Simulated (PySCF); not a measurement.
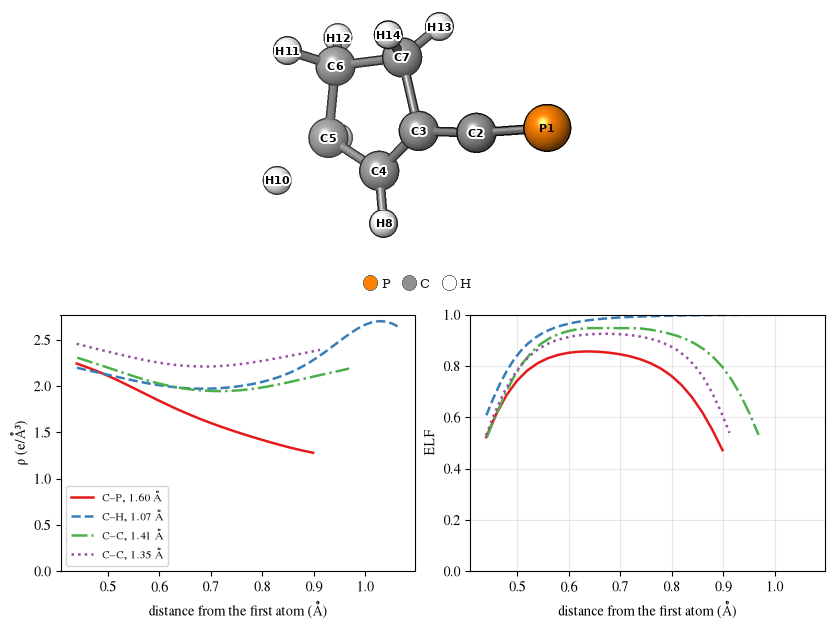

C₆H₇P. Total electron density and ELF along straight lines between neighbouring atoms. The curves leave out the atomic cores. The structure is drawn too.

Geometry: GFN2-xTB, normal-mode sample at 1000 K.

Computed with PySCF 2.14.0, PBE0/pcSseg-1, SCF density, gas phase, non-relativistic.

```csv
atom,x (Å),y (Å),z (Å)
P,3.9220,0.5896,-0.3163
C,2.4355,0.0783,-0.0302
C,1.0621,-0.2339,0.0124
C,0.2339,-1.2864,-0.1695
C,-1.1963,-0.9462,-0.1714
C,-1.2322,0.5584,0.1902
C,0.2316,1.1235,0.0551
H,0.8012,-2.2853,0.0329
H,-1.6931,-0.9823,-1.2760
H,-1.8018,-2.0579,0.3747
H,-1.8416,0.6495,1.1492
H,-1.9302,1.0559,-0.6752
H,0.4832,1.9048,-0.6255
H,0.4631,1.5800,1.1070
```

> What kind of bonding do the profiles show?

C–P (1.60 Å): the density is about 1.4 e/Å³ at the midpoint; the ELF peaks at about 0.85 between the atoms; a covalent bond.
C–H (1.07 Å): ρ is about 2.1 e/Å³ halfway; the ELF climbs to about 1 towards the hydrogen, as it does in any bond to H (a covalent bond by its length).
C–C (1.41 Å): ρ at the midpoint is about 1.9 e/Å³; the ELF peaks at about 0.95 between the atoms; a covalent bond.
C–C (1.35 Å): the density is about 2.2 e/Å³ at the midpoint; the ELF peaks at about 0.95 between the atoms, as expected for a covalent bond.

The PBE0/pcSseg-1 NMR shielding run behind this (14 atoms in its input) took 42 s of wall time on one thread of AMD EPYC 7R43, with a peak memory of 0.72 GiB. The host was shared, so the time is rough.
